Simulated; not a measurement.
# What SiCl3 (built on the sites of a database entry of SnI3) distorts into

Wanted: the energy along a soft mode of SiCl3 (built on the sites of a database entry of SnI3) and the structure at the end.

Main program and level: unnamed code; DFT PBE, scalar-relativistic, plane waves, norm-conserving pseudopotentials.

The structure was built from a prototype and need not be the compound's stable phase.

### 1. Set-up

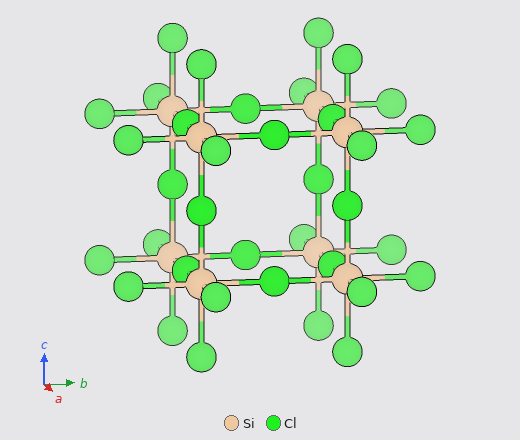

The starting structure, seen slightly off an axis (silicon light orange, chlorine green). Some periodic images of atoms are drawn too.

As a file:

```cif
data_structure
_symmetry_space_group_name_H-M 'Pm-3m'
_symmetry_Int_Tables_number 221
_cell_length_a 4.7349
_cell_length_b 4.7349
_cell_length_c 4.7349
_cell_angle_alpha 90.000
_cell_angle_beta 90.000
_cell_angle_gamma 90.000
_cell_volume 106.16
loop_
_atom_site_label
_atom_site_type_symbol
_atom_site_symmetry_multiplicity
_atom_site_Wyckoff_symbol
_atom_site_fract_x
_atom_site_fract_y
_atom_site_fract_z
_atom_site_occupancy
Si1 Si 1 a 0.00000 0.00000 0.00000 1
Cl1 Cl 3 d 0.50000 0.00000 0.00000 1
```

### 2. Phonons on a q mesh

The cell comes from relaxations at this level that are not shown. Stability and thermal properties need the whole zone. Linear response on a 2×2×2 q mesh gives force constants as far as a supercell of that size would.

input.yaml

```yaml
crystal:
  lattice:
    - [4.7349396865, 0.0, 0.0]
    - [0.0, 4.7349396865, 0.0]
    - [0.0, 0.0, 4.7349396865]
  atoms:
    - { symbol: Si, position: [0.0, 0.0, 0.0] }
    - { symbol: Cl, position: [0.5, 0.0, 0.0] }
    - { symbol: Cl, position: [0.0, 0.0, 0.5] }
    - { symbol: Cl, position: [0.0, 0.5, 0.0] }
kpoints:
  mp_grid: { grid: [10, 10, 10] }
hamiltonian:
  xc: pbe
  pseudopotentials: { kind: nc }
scf:
  occupations: { method: methfessel_paxton, width: 0.2 }
output:
  eigenvalues: true
phonons:
  method: dfpt
  qmesh: [2, 2, 2]
  temperatures: { t_max: 1000, t_step: 50 }
  qpath:
    path:
      - [[0.0, 0.0, 0.0], [0.0, 0.5, 0.0], [0.5, 0.5, 0.0], [0.0, 0.0, 0.0], [0.5, 0.5, 0.5], [0.0, 0.5, 0.0]]
      - [[0.5, 0.5, 0.5], [0.5, 0.5, 0.0]]
    npoints: 10
```

Launch:

```console
$ dft run input.yaml --threads 4 --pin off --max-ram 14336MiB --backend cpu --events-out ev --progress --plain --runs-dir out
```

Numbers of over 12 decimals in the logs are rounded to 6 here.

What it wrote:

```text
Engine: dft, aarch64-unknown-linux-gnu
Pseudopotentials: kind: nc
Pseudopotential: Si, nc, valence charge 4, recommended cutoff 489.804952 eV (normal), Si.nc.paw
Pseudopotential: Cl, nc, valence charge 7, recommended cutoff 789.130201 eV (normal), Cl.nc.paw (PseudoDojo's, or run here from an input of PseudoDojo's: the run reads no file of this project's for it)
Functional definition: PBE
  parameter kappa = 0.804
  parameter beta = 0.066725
  exchange = pbe_x(kappa = kappa, mu = beta*pi^2/3)
  correlation = pbe_c(beta = beta)
Crystal: 4 atoms, lattice volume = 106.156 Å³
Basis set: ecut = 789.130201 eV, 5377 PW (Γ), exchange–correlation on 90×90×90 points (8 copies of the dense FFT grid, shifted against one another)
Bands: 17, of which v1, the nominal top of the filled ones, is band 13 counted from 1 (12 counted from 0)
Symmetry: 48 space group operations
k-points: 56 of 1000
Non-local potential: Si, projectors of the file, l = 0: 2, l = 1: 2, l = 2: 2
Non-local potential: Cl, projectors of the file, l = 0: 2, l = 1: 2, l = 2: 2
Initial density: superposition of atomic densities (chi_scale 0.1, normalization cell, long waves kept (reshape's long-wave potential 0.02 eV rms))
Initial wavefunctions: pseudopotential atomic-orbital guess
Functional: x = pbe(κ = 0.804, μ = 0.219515), c = pbe(β = 0.066725)
SCF iter   1: F=—  HF=-1456.343293 eV  |F-HF|=—  |Δ(HF+E_count)|=         —  Δρ=2.07e-2  dr2=4.44e-1  ethr=3.10e-3  ⟨swp⟩=8.9  Hψ=6651  notcnv=0
preconditioner: auto → Resta (q_TF=auto, 2.144 Å⁻¹)  ε∞=3.4  [insulator: Δε(μ)=0.179 eV  Ē_g=11.630 eV  σ=0.200 eV  W_gap=0.52  n_scr=18 (ndim 8)  ℏωp=18.0 eV  f_vac=0.143  D(μ)=0.53/eV (n_scr^D=0)  ε∞_Penn≈3.4]
SCF iter   2: F=—  HF=-1456.248477 eV  |F-HF|=—  |Δ(HF+E_count)|=   9.48e-2  S|Δr|=    0.00e0  Δρ=1.01e-2  dr2=6.69e-2  ethr=1.77e-3  ⟨swp⟩=2.8  Hψ=1855  notcnv=0
preconditioner: auto → none  [metal: Δε(μ)=0.064 eV  Ē_g=11.456 eV  σ=0.200 eV  W_gap=0.27  n_scr=18 (ndim 8)  ℏωp=18.0 eV  f_vac=0.152  D(μ)=0.55/eV (n_scr^D=0)]
SCF iter   3: F=—  HF=-1456.247313 eV  |F-HF|=—  |Δ(HF+E_count)|=   1.16e-3  S|Δr|=    0.00e0  Δρ=2.00e-3  dr2=3.42e-3  ethr=2.67e-4  ⟨swp⟩=2.5  Hψ=1586  notcnv=0
SCF iter   4: F=—  HF=-1456.247741 eV  |F-HF|=—  |Δ(HF+E_count)|=   4.27e-4  S|Δr|=    0.00e0  Δρ=2.54e-4  dr2=4.06e-5  ethr=1.37e-5  ⟨swp⟩=2.1  Hψ=1541  notcnv=0
SCF iter   5: F=—  HF=-1456.247792 eV  |F-HF|=—  |Δ(HF+E_count)|=   5.14e-5  S|Δr|=    0.00e0  Δρ=6.77e-5  dr2=2.50e-6  ethr=1.62e-7  ⟨swp⟩=2.4  Hψ=1642  notcnv=0
SCF iter   6: F=—  HF=-1456.247772 eV  |F-HF|=—  |Δ(HF+E_count)|=   2.05e-5  S|Δr|=    0.00e0  Δρ=3.06e-6  dr2=7.80e-9  ethr=9.99e-9  ⟨swp⟩=2.2  Hψ=1529  notcnv=0  defer=10
SCF iter   7: F=—  HF=-1456.247772 eV  |F-HF|=—  |Δ(HF+E_count)|=   7.40e-9  S|Δr|=    0.00e0  Δρ=8.32e-7  dr2=7.69e-10  ethr=3.12e-11  ⟨swp⟩=2.6  Hψ=1692  notcnv=0  defer=11
SCF iter   8: F=—  HF=-1456.247772 eV  |F-HF|=—  |Δ(HF+E_count)|=  7.28e-11  S|Δr|=    0.00e0  Δρ=8.68e-8  dr2=1.14e-11  ethr=3.08e-12  ⟨swp⟩=2.4  Hψ=1640  notcnv=0  defer=11
SCF iter   9: F=-1456.247772 eV  HF=-1456.247772 eV  |F-HF|=2.27e-13  |Δ(HF+E_count)|=  4.55e-13  S|Δr|=    0.00e0  Δρ=1.73e-8  dr2=4.22e-13  ethr=1.00e-12  ⟨swp⟩=10.4  Hψ=6122  notcnv=0
SCF 1 converged in 9 iterations: F = -1456.247772 eV  dr2 = 4.22e-13
phonons: the bands overlap, so this run is a metal and interpolates without the dipole-dipole term. If the crystal is really an insulator or semiconductor, its LO-TO splitting is missing
NSCF: frozen V_eff on 56 k-points
WARN: eigensolver did not converge in 4 slots of this pass, the one above among them; of largest residual over every band (k=25): 1 band(s) unlocked (lowest unlocked band 16, counted from 0; max residual 5.93e-2 eV among the unlocked bands, 5.93e-2 eV over every band); of lowest unlocked band (k=5): band 16
NSCF: frozen V_eff on 216 k-points
DFPT response loops at q = (0, 0, 0) (fractional): preconditioner auto → none (partly filled bands, converged f_vac=0.166); β = 0.50; Broyden in place of MSR1
NSCF: frozen V_eff on 432 k-points
DFPT response loops at q = (0, 0, -0.5) (fractional): mixed as the last ones told, above
NSCF: frozen V_eff on 432 k-points
DFPT response loops at q = (0, -0.5, -0.5) (fractional): mixed as the last ones told, above
NSCF: frozen V_eff on 432 k-points
DFPT response loops at q = (-0.5, -0.5, -0.5) (fractional): mixed as the last ones told, above
SCF converged after 9 iterations
Stability not checked: this state was not tested for a lower state beside it, because cold or Methfessel-Paxton smearing, or corrected tetrahedra, fill the levels in a way that the test cannot read (fill_not_monotonic; see scf.lower_state_search)
Free energy (F): -1456.247772 eV
Harris-Foulkes:  -1456.247772 eV  (|F-HF|=2.27e-13)
Internal energy: -1456.251098 eV  (E = F + TS)
E sigma→0 (E₀):  -1456.248603 eV
Entropy (-TS):   0.003326 eV (0.832 meV/atom)
Fermi energy:    2.208242 eV
--- Per-component energies (eV) ---
  E_band       = -104.240890
  E_kinetic    = 495.764640
  E_local      = -1078.907841  (includes V_loc(G=0)·N_el)
  E_nonlocal   = 201.003228
  E_hartree    = 321.116497
  E_xc         = -407.071758
  E_vxc        = -364.333912  (∫ρ·V_xc dr)
  E_ewald      = -988.155865
  E_smearing   = 0.003326  (= −TS)
  E_closure    = -0.000000  (closes the sum)
  Σ components = -1456.247772   (vs F -1456.247772, Δ=0.00e0)
--- Band table (eV; the first three rows and the last of 56) ---
  k-point 0: bands = [... 9 lower, 0.1529, 0.2364, 0.2364, 0.2364, 7.6351, 8.3154, 8.3154, 8.3154]
  k-point 1: bands = [... 9 lower, 0.1330, 0.2171, 0.2171, 0.2708, 7.7575, 8.3358, 8.4505, 8.4505]
  k-point 2: bands = [... 9 lower, 0.0815, 0.2083, 0.2083, 0.4568, 8.0896, 8.3908, 8.6582, 8.8154]
  k-point 55: bands = [... 9 lower, 1.0673, 1.0673, 1.0673, 4.1168, 4.1168, 4.1168, 6.3148, 8.3704]
--- Phonons (Γ-DFPT): 3 representative perturbations + reference (Σ response iterations 7) ---
  ASR residual: 4.292e-5 → 0.000e0 eV/Å²; symmetrization residual: 1.095e-6 eV/Å²
  ASR residual per site (eV/Å²): 4.29e-5 2.37e-5 2.37e-5 2.37e-5
  Γ frequencies (cm⁻¹): -258.25 -258.25 -258.25 0.00 0.00 0.00 89.29 89.29 89.29 188.42 188.42 188.42
--- Phonons (arbitrary-q DFPT): 4 irreducible q on the 2×2×2 mesh ---
  q = [0.0000, 0.0000, 0.0000] (star 1, of the zone-centre solve; hermiticity 4.31e-7, symmetrization 1.07e-14): -258.25 -258.25 -258.25 -0.00 0.00 0.00 89.29 89.29 89.29 188.42 188.42 188.42
  q = [0.0000, 0.0000, -0.5000] (star 3, 7 solved perturbations in 1332 linear systems a pass and spin channel, the states on 216 of 1000 k-point pairs; hermiticity 3.23e-7, symmetrization 4.34e-14, the responses' own estimated error 7.6e-5 eV/Å²): -252.59 -252.59 63.09 63.69 63.69 101.89 101.89 111.54 127.77 176.81 176.81 300.35
  q = [0.0000, -0.5000, -0.5000] (star 3, 7 solved perturbations in 1332 linear systems a pass and spin channel, the states on 216 of 1000 k-point pairs; hermiticity 1.62e-7, symmetrization 3.53e-14, the responses' own estimated error 7.7e-5 eV/Å²): -247.34 -48.08 43.00 96.87 96.87 100.74 100.74 137.36 141.68 162.34 318.69 318.69
  q = [-0.5000, -0.5000, -0.5000] (star 1, 3 solved perturbations in 468 linear systems a pass and spin channel, the states on 216 of 1000 k-point pairs; hermiticity 2.18e-13, symmetrization 1.05e-13, the responses' own estimated error 7.3e-5 eV/Å²): -241.28 -49.66 -49.66 -49.66 123.23 123.23 130.72 130.72 130.72 327.34 327.34 327.34
  sum rule: each row above includes the acoustic sum rule's correction from the zone centre's row sums; it moved no ω² by more than (0.64 cm⁻¹)²
  mesh force constants: q→R imaginary residual 8.37e-47; ASR residual 4.292e-5 → 0.000e0 eV/Å²; symmetrization residual 7.994e-15 eV/Å²
  interpolated dispersion: 62 rows × 12 modes
  density of states and harmonic sums: on the 14×14×14 q-mesh, interpolated from the force constants of a 2×2×2 supercell (no non-analytic term)
  largest difference from the sums on the solved wave vectors: F 4.73e-2 eV, S 4.92e-5 and C_V 1.10e-5 eV/K
  zero-point energy: 0.080869 eV/cell   skipped modes (ω ≤ 0): 336, of them read as no rigid motion or as one in doubt: 333 (2.722e0 modes/cell left out, lowest -258.25 cm⁻¹)   left out of the sums: 2.27e-1 of the cell's modes: C_V's classical limit lies that fraction below 3 k_B per atom; for a crystal, a wire or a layer, F and S can be off by more, and a phonons.interpolated_qmesh denser along its periods is the remedy for the sampling
```

Run time: 4.6 min. Hardware: 4 threads of Arm Neoverse V1, shared host; peak memory 2.2 GiB; 18 min of CPU time.

Numbers from this step:

| Property | Result |
| --- | --- |
| volume per atom | 26.54 Å³ |
| gap on the k-mesh | 0 eV |
| sum-rule residual before enforcement | 4.29e-5 eV/Å² |
| lowest frequency on the path | -258.2 cm⁻¹ |
| point group | m-3m |
| highest frequency on the path or at a solved wavevector | 327.3 cm⁻¹ |
| highest optical mode at the zone centre (no LO-TO term) | 188.4 cm⁻¹ |
| lowest optical zone-centre mode | -258.2 cm⁻¹ |
| lowest mode on the q mesh (acoustic modes at Γ apart) | -258.2 cm⁻¹ |

Frequencies (cm⁻¹) solved at each irreducible wavevector; negative means imaginary. Frequencies by wavevector, by row:

| q in reciprocal lattice units | star | mode 1 | mode 2 | mode 3 | mode 4 | mode 10 | mode 11 | mode 12 |
| --- | --- | --- | --- | --- | --- | --- | --- | --- |
| 0 0 0 | 1 | -258.2 | -258.2 | -258.2 | 0 | 188.4 | 188.4 | 188.4 |
| 0 0 -0.5 | 3 | -252.6 | -252.6 | 63.1 | 63.7 | 176.8 | 176.8 | 300.4 |
| 0 -0.5 -0.5 | 3 | -247.3 | -48.1 | 43 | 96.9 | 162.3 | 318.7 | 318.7 |
| -0.5 -0.5 -0.5 | 1 | -241.3 | -49.7 | -49.7 | -49.7 | 327.3 | 327.3 | 327.3 |

Interpolated from a 2×2×2 q mesh. The phonon branches at the labelled points (cm⁻¹):

| point | branch 1 | branch 2 | branch 3 | branch 4 | branch 9 | branch 10 | branch 11 | branch 12 |
| --- | --- | --- | --- | --- | --- | --- | --- | --- |
| Γ | -258 | -258 | -258 | 0 | 89 | 188 | 188 | 188 |
| X | -253 | -253 | 63 | 64 | 128 | 177 | 177 | 300 |
| M | -247 | -48 | 43 | 97 | 142 | 162 | 319 | 319 |
| Γ | -258 | -258 | -258 | 0 | 89 | 188 | 188 | 188 |
| R | -241 | -50 | -50 | -50 | 131 | 327 | 327 | 327 |
| X | -253 | -253 | 63 | 64 | 128 | 177 | 177 | 300 |
| jump to R | -241 | -50 | -50 | -50 | 131 | 327 | 327 | 327 |
| M | -247 | -48 | 43 | 97 | 142 | 162 | 319 | 319 |

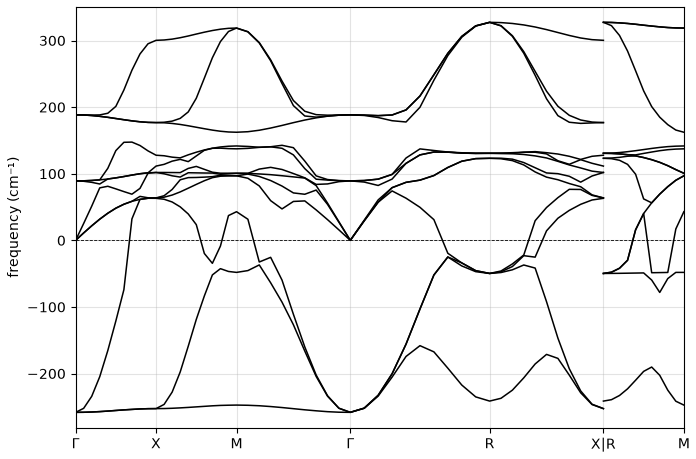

Phonon branches along the path.

Symmetry leaves 4 wavevectors to solve. The lowest mode among them, the acoustic zeros apart, lies at Γ and is imaginary, 258.2i cm⁻¹, so the energy falls along it.

### 3. The mode frozen in, largest atomic shift 0 Å

The mode followed lies at Γ with frequency 258.2i cm⁻¹ and is 3-fold degenerate, the softest among the wavevectors solved. At small amplitude the distorted cell has space group no. 99 by a symmetry search on the positions. The undistorted cell that holds it gives the zero of energy on the same k mesh.

input.yaml, the sections that differ from step 2:

```yaml
output:
  forces: true
  stress: true
  eigenvalues: true
# crystal, kpoints, hamiltonian, scf: as in step 2
# phonons: removed
```

What it wrote:

```text
[...]
Crystal: 4 atoms, lattice volume = 106.156 Å³
Basis set: ecut = 789.130201 eV, 5377 PW (Γ), exchange–correlation on 90×90×90 points (8 copies of the dense FFT grid, shifted against one another)
Bands: 17, of which v1, the nominal top of the filled ones, is band 13 counted from 1 (12 counted from 0)
Symmetry: 48 space group operations
[...]
k-points: 56 of 1000
[...]
P = ⅓ Tr σ = 0.0067 GPa (0.067 kbar)
--- Band table (eV; the first three rows and the last of 56) ---
  k-point 0: bands = [... 9 lower, 0.1529, 0.2364, 0.2364, 0.2364, 7.6351, 8.3154, 8.3154, 8.3154]
  k-point 1: bands = [... 9 lower, 0.1330, 0.2171, 0.2171, 0.2708, 7.7574, 8.3358, 8.4505, 8.4505]
  k-point 2: bands = [... 9 lower, 0.0815, 0.2083, 0.2083, 0.4568, 8.0896, 8.3908, 8.6583, 8.8155]
  k-point 55: bands = [... 9 lower, 1.0673, 1.0673, 1.0673, 4.1169, 4.1169, 4.1169, 6.3149, 8.3704]
[key lines of the parts left out:]
SCF converged after 6 iterations
Free energy (F): -1456.247772 eV
Fermi energy:    2.208295 eV
```

The job ended after 3.3 s (4 threads; peak memory 0.54 GiB).

This run has no spin polarisation although its electron count is odd.

This step gave:

```yaml
pressure: 0.006681 GPa
energy_from_the_undistorted_cell: 0 meV/atom
```

### 4. The mode frozen in, largest atomic shift 0.22 Å

The atoms are moved along the unstable eigenvector, the largest shift by 0.22 Å, with the cell fixed.

input.yaml, the sections that differ from step 3:

```yaml
crystal:
  lattice:
    - [4.7349396865, 0.0, 0.0]
    - [0.0, 4.7349396865, 0.0]
    - [0.0, 0.0, 4.7349396865]
  atoms:
    - { symbol: Si, position: [0.0, -0.046463105, 0.0] }
    - { symbol: Cl, position: [0.5, 0.0081857845, 0.0] }
    - { symbol: Cl, position: [0.0, 0.0081857845, 0.5] }
    - { symbol: Cl, position: [0.0, 0.5204384818, 0.0] }
# kpoints, hamiltonian, scf, output: as in step 3
```

What it wrote:

```text
[...]
Crystal: 4 atoms, lattice volume = 106.156 Å³
Basis set: ecut = 789.130201 eV, 5377 PW (Γ), exchange–correlation on 90×90×90 points (8 copies of the dense FFT grid, shifted against one another)
Bands: 17, of which v1, the nominal top of the filled ones, is band 13 counted from 1 (12 counted from 0)
Symmetry: 8 space group operations
[...]
P = ⅓ Tr σ = 1.8657 GPa (18.657 kbar)
--- Band table (eV; the first three rows and the last of 126) ---
  k-point 0: bands = [... 9 lower, 0.1514, 0.1804, 0.2968, 0.2968, 7.5690, 7.9954, 7.9954, 8.4377]
  k-point 1: bands = [... 9 lower, 0.1304, 0.1687, 0.2377, 0.3511, 7.6862, 8.0007, 8.0921, 8.5883]
  k-point 2: bands = [... 9 lower, 0.0646, 0.0913, 0.1621, 0.6218, 7.9805, 8.0295, 8.1987, 8.9874]
  k-point 125: bands = [... 9 lower, 0.9406, 0.9406, 1.1469, 4.3789, 4.3789, 4.7869, 6.5162, 8.2816]
[key lines of the parts left out:]
SCF converged after 8 iterations
Free energy (F): -1456.356013 eV
Fermi energy:    2.357095 eV
```

Elapsed: 13 s, on 4 threads; peak memory 0.65 GiB; 50 s of CPU time.

This step gave:

* pressure: 1.866 GPa
* energy from the undistorted cell: -26.8 meV/atom

The energy, extrapolated to zero smearing, is -26.80 meV/atom against the undistorted cell.

The run ends at a pressure of 1.87 GPa, with forces up to 0.52 eV/Å.

### 5. Energy along the mode, all amplitudes (two of the runs are shown above)

An imaginary frequency means negative curvature, so the energy should fall and then rise again as anharmonic terms take over.

Numbers from this step:

- depth at the lowest point sampled: 26.8 meV/atom
- largest atomic shift at that point: 0.22 Å

Energy from the parent against largest atomic shift:

| largest atomic shift (Å) | energy from the parent (meV/atom) |
| --- | --- |
| 0.000 | 0 |
| 0.040 | -1.79 |
| 0.080 | -6.81 |
| 0.140 | -17.8 |
| 0.220 | -26.8 |
| 0.320 | 15.9 |

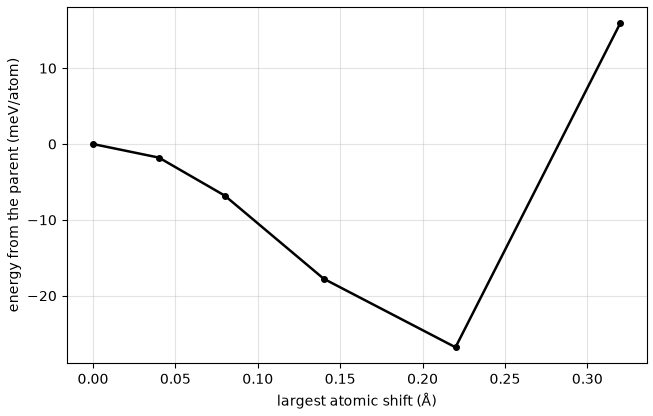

Energy from the parent against largest atomic shift.

Displacement at unit largest shift by atom:

| atom | x (Å) | y (Å) | z (Å) | size |
| --- | --- | --- | --- | --- |
| Si1 | 0.00 | -1.00 | 0.00 | 1.00 |
| Cl2 | 0.00 | 0.18 | 0.00 | 0.18 |
| Cl3 | 0.00 | 0.18 | 0.00 | 0.18 |
| Cl4 | 0.00 | 0.44 | 0.00 | 0.44 |

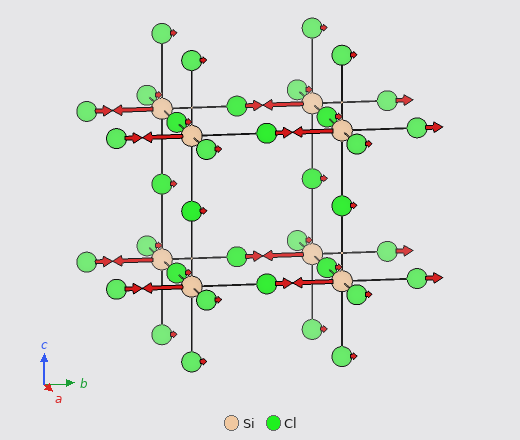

Displacement at unit largest shift as arrows, the longest 1 Å. Some periodic images of atoms are drawn too.

The lowest of the steps tried is at 0.22 Å, 26.8 meV/atom below the parent; the bottom of the well need not coincide with a step.

[end of part 1 of 3]

[Logs are printed without paths, hosts, clocks, repeated set-up lines and the standing remarks that a program may print on its own settings, such as how far it seeks lower states.]

[Hosts, paths, dates, database ids (printed as entryN), source tags and the programs' standing remarks are cut or masked in the printed files.]
